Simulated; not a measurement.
A series of calculations on C$_{2}$H$_{7}$B and related structures

Part 1: Relaxation

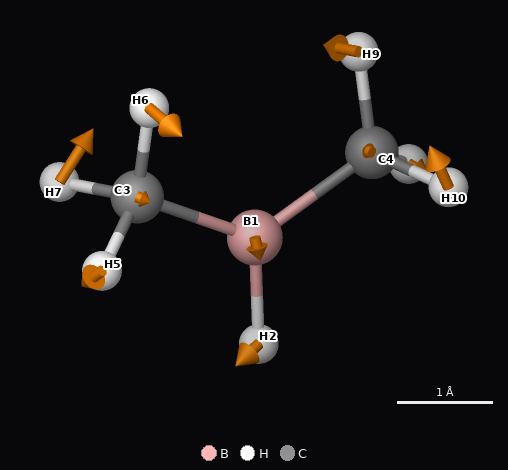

This is a relaxation of C₂H₇B. The starting structure is drawn; orange arrows show the displacements, magnified 10 times. The two geometries are superimposed by the best rigid fit.

A ball-and-stick model, seen at a tilt.



All numbers below come from RKS PBE0-D4/def2-TZVP. (force threshold 0.005 eV/Å; at most 200 steps)

What did the optimiser do to the structure, and how much energy did it gain?

After 7 accepted moves (9 points after the start) the energy has fallen by 0.18 kcal/mol. The largest force component goes from 0.38 to 0.00054 eV/Å. The line search rejected the trial steps at points 3, 8 of the run, counted from 0. The atom that moves furthest after the best rigid fit is an H atom (0.067 Å). Largest moves by element: H 0.067 Å, B 0.027 Å, C 0.016 Å. Near-neighbour distances that change, for instance: B–H 1.216 → 1.204 Å, B–C 1.552 → 1.558 Å. Bond angles that change, for instance: H–B–C 115.4° → 118.2°.

Part 2: Relaxation

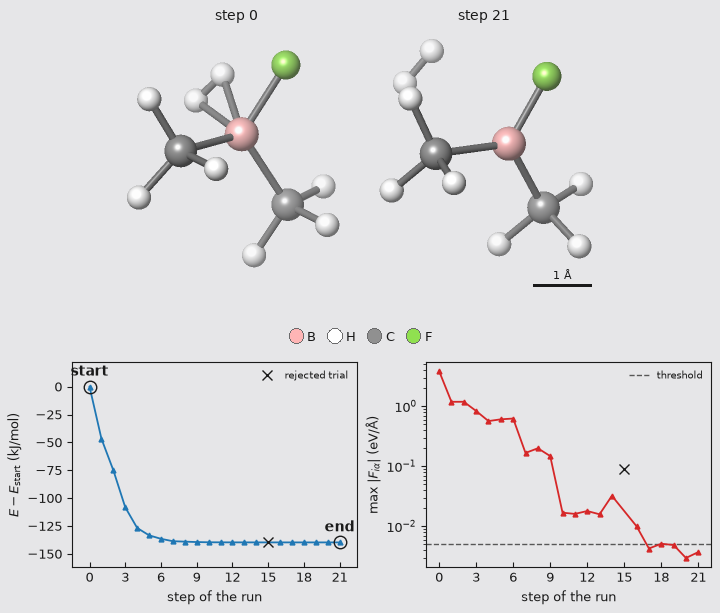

First and last geometry of a relaxation of C$_{2}$H$_{8}$BF (started from a transition state, displaced along its imaginary mode), with the history of the run. A ball-and-stick model, seen from a free direction.

All numbers below come from RKS PBE0-D4/def2-TZVP. Settings: force threshold 0.005 eV/Å; at most 200 steps.

Read the history and describe the run.

Answer. It converged. The energy falls by 139.7 kJ/mol in 20 accepted moves (21 points after the start). Largest force component: 3.9 eV/Å at the start, 0.0037 eV/Å at the end. The line search rejected the trial step at point 15 of the run, counted from 0. An H atom moves most after the best rigid fit: 1.16 Å. Largest moves by element: H 1.16 Å, B 0.58 Å, F 0.47 Å, C 0.23 Å. Near-neighbour distances that change, for instance: B–H 1.472 → 3.137 Å, B–H 1.381 → 3.000 Å, B–F 1.429 → 1.338 Å, H–H 0.683 → 0.747 Å. Bonds break: B–H (1.38 → 3.00 Å), B–H (1.47 → 3.14 Å). Among the angles between lasting bonds that change: C–B–C 119.5° → 125.2°, B–C–H 117.4° → 112.8°, B–C–H 104.8° → 108.2°.

Part 3: Reaction

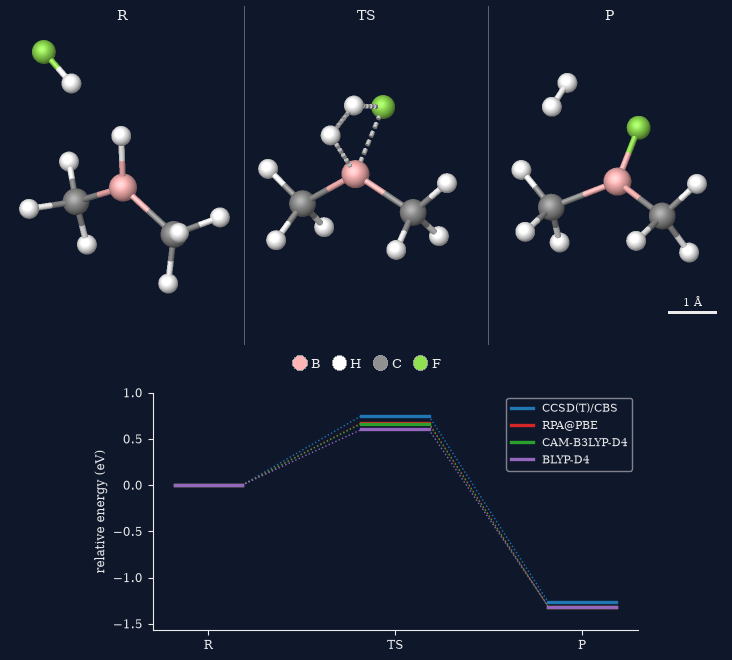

A reaction step of C2H8BF, with its energy diagram. Style: ball-and-stick. Shown at a tilt. Dashed sticks mark bonds that form or break.

Stationary points at PBE0-D4/def2-TZVP, single-point energies with CCSD(T)/CBS, RPA@PBE, CAM-B3LYP-D4, BLYP-D4 (def2-TZVPP where no basis is named). The energies are electronic, without zero-point or thermal terms, and both ends are the relaxed geometries reached downhill from the saddle, with any fragments still in contact. CCSD(T)/CBS stands for a frozen-core estimate: MP2 correlation extrapolated from def2-TZVPP and def2-QZVPP, CCSD(T) minus MP2 from the smaller set.

> What happens, and what does it cost?

Counted by bonded pieces, R holds C₂H₇B + HF and P holds C₂H₆BF + H₂. From R over the saddle to P, bonds form: B–F (3.32 → 1.69 → 1.34 Å), H–H (1.63 → 1.05 → 0.75 Å). Bonds break: B–H (1.22 → 1.33 → 3.14 Å), F–H (0.93 → 1.14 → 3.02 Å). The saddle has one imaginary mode, 1039i cm⁻¹. The end P keeps a soft imaginary mode of 62i cm⁻¹, so it isn't quite a minimum. With CCSD(T)/CBS the barrier is 0.75 eV from R and 2.02 eV from P, and P lies 1.27 eV below R.

| level | barrier from R (eV) | barrier from P (eV) | P less R (eV) |
| --- | --- | --- | --- |
| CCSD(T)/CBS | 0.75 | 2.02 | −1.27 |
| RPA@PBE | 0.67 | 2.00 | −1.32 |
| CAM-B3LYP-D4 | 0.67 | 1.99 | −1.32 |
| BLYP-D4 | 0.60 | 1.92 | −1.31 |

Against CCSD(T)/CBS, RPA@PBE comes closest on the barrier from R (−0.08 eV) and BLYP-D4 misses most (−0.15 eV).

Time and hardware: 14 of the runs behind this (inputs of 10 to 12 atoms) needed 0.9 to 61 s of wall time each (median 2.5 s), on 4 threads (processor not recorded). Among them: BLYP-D4/def2-TZVPP (3 runs, 12 atoms), 0.9 to 1.2 s each; CAM-B3LYP-D4/def2-TZVPP (3 runs, 12 atoms), 1.2 to 1.3 s each; PBE0-D4/def2-TZVP relaxation (10 atoms), 7 s; PBE0-D4/def2-TZVP (12 atoms), 26 s; PBE0-D4/def2-TZVP vibrational analysis (3 runs, 12 atoms), 57 to 61 s each. Each time covers all that its run computed. The program was a development build.
